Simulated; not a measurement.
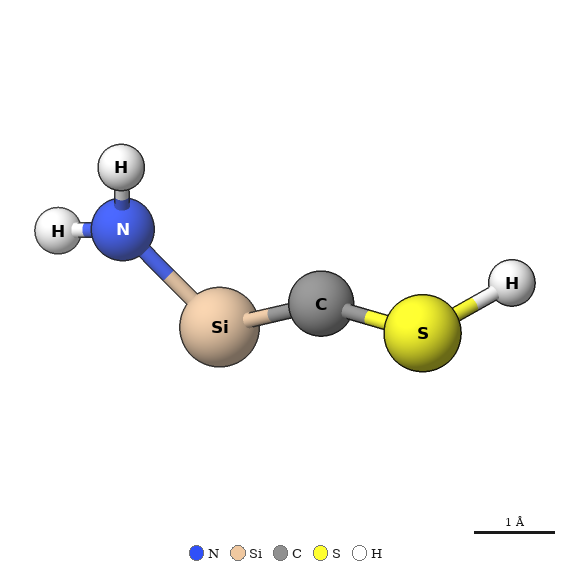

Figure made from data computed with an electronic-structure code.

Every bond is drawn as one stick, whatever its order.

Question: Give the formula.

Answer: CH₃NSSi, 7 atoms: 1 carbon, 3 hydrogen, 1 nitrogen, 1 sulfur and 1 silicon.

Question: Count the bonded pairs by element.

Answer: 2 N–H, 1 N–Si, 1 C–Si, 1 C–S, 1 S–H. Sticks follow a distance rule.

Question: How many atoms are distinct by symmetry?

Answer: 7: 1 N, 1 Si, 1 C, 1 S, 1 H, 1 H, 1 H.

Question: What is the point group of this geometry?

Answer: C1.

Cost: the run behind this (7 atoms in its input) took 15 s of wall time on 2 threads of Arm Neoverse V1. The host was shared with other jobs. The program was a development build.
